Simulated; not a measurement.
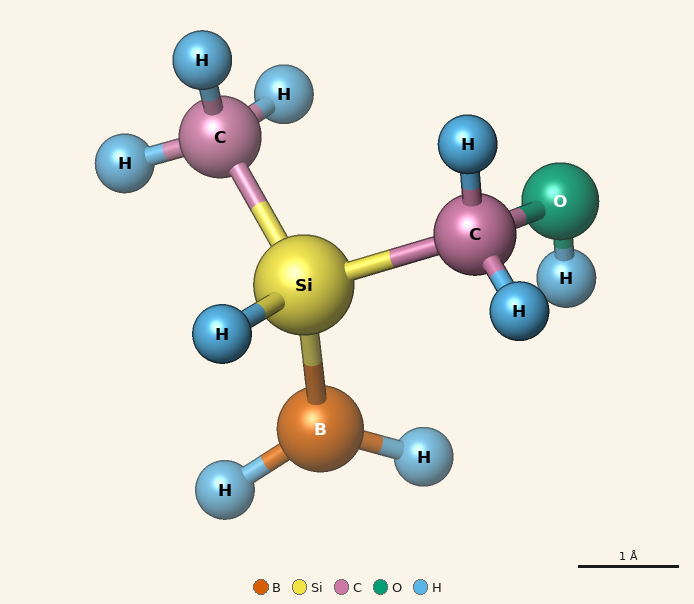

Atoms fade into the background with distance from the viewer. Computed geometry: PBE0-D4/def2-TZVP optimisation. Masses are those of the most abundant isotopes; constants are for the rigid equilibrium geometry.

Classify the rotor and give the rotational constants (MHz).

Answer. An asymmetric top (C1): A = 4404, B = 2854, C = 2274 MHz. Ray's parameter κ is −0.46, nearer the prolate limit.

The PBE0-D4/def2-TZVP relaxation behind this (14 atoms in its input) needed 37 s (wall time) on 4 threads of AMD EPYC 9B14. The host was shared, so the time is rough. The program was a development build.
